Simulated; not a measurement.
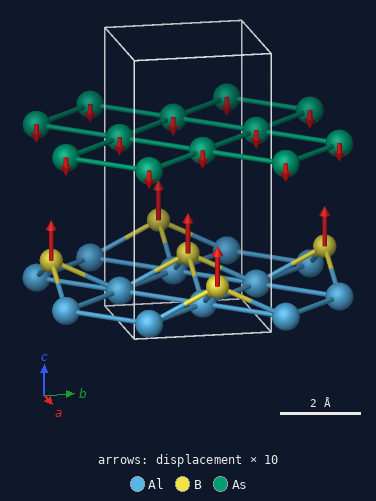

A relaxation of solid Al₂BAs₂ (a generated structure, set up in P4mm) (coarse preliminary run). The starting structure is drawn; red arrows show the displacements (the part carried along by the change of the cell is left out), 10 times their true length.

Style: ball-and-stick. Shown: the cell of the calculation, slightly off an axis.

Computed with DFT PBE, scalar-relativistic, plane waves, PAW.

Input
```yaml
crystal:
  lattice:
    - [3.53335787, 0.0, 0.0]
    - [0.0, 3.53335787, 0.0]
    - [0.0, 0.0, 7.2522542]
  atoms:
    - { symbol: Al, position: [0.5, 0.0, 0.11460596] }
    - { symbol: Al, position: [0.0, 0.5, 0.11460596] }
    - { symbol: B, position: [0.5, 0.5, 0.23627453] }
    - { symbol: As, position: [0.5, 0.0, 0.6641332] }
    - { symbol: As, position: [0.0, 0.5, 0.6641332] }
basis:
  ecutwfc: 420
kpoints:
  mp_grid: { grid: [6, 6, 4] }
hamiltonian:
  xc: pbe
scf:
  occupations: { method: gaussian, width: 0.1 }
  lower_state_search: "off"
output:
  forces: true
  stress: true
  eigenvalues: true
relax:
  adjacent_minimum: "off"
  f_tol: 0.04
  max_steps: 70
  cell: { stress_tol: 0.4 }
```

Run as
```bash
dft run input.yaml --threads 1 --pin off --max-ram 2560MiB --backend cpu --events-out ev --progress --plain --runs-dir out
```

Question: Which element moves most?

Answer: Boron: up to 0.10 Å, against 0.05 Å for arsenic.

Question: Describe the change and its energy.

Answer: The atom that moves furthest relative to the cell is B3 (0.10 Å along +c). By element the largest moves are B 0.10 Å, As 0.05 Å. Al stays in place. The drawn cell changes as follows: a = b 3.533 → 3.942 Å (+11.6 %), c 7.252 → 5.634 Å (−22.3 %); the volume changes by −3.3 %. Among the contacts that change: Al1–As4 3.985 → 3.053 Å, Al1–As4 (another image) 3.267 → 2.582 Å, As4–As5 2.498 → 2.788 Å, Al1–Al2 2.498 → 2.788 Å. New near contacts form: Al1–As4 (3.27 → 2.58 Å), Al2–As5 (3.27 → 2.58 Å). Among the angles between lasting bonds that change: Al1–B3–Al1 126.9° → 136.1°, B3–Al1–B3 126.9° → 136.1°, Al1–B3–Al2 78.5° → 82.0°. The space group stays P4mm (No. 99). After 8 accepted moves (9 points after the start) the energy has fallen by 2.028 eV per cell of the calculation. Largest force component: 1.2 eV/Å at the start, 0.0074 eV/Å at the end. Pressure: 14.65 GPa at the start and 0.22 GPa at the end. At 1 point the geometry stayed and the basis and grid were re-selected for the new cell (energy shift of 15.9 meV per cell of the calculation at most each time). Cost: 2.8 min on 1 thread of AMD EPYC 7571 (shared host), peak memory 0.42 GiB.
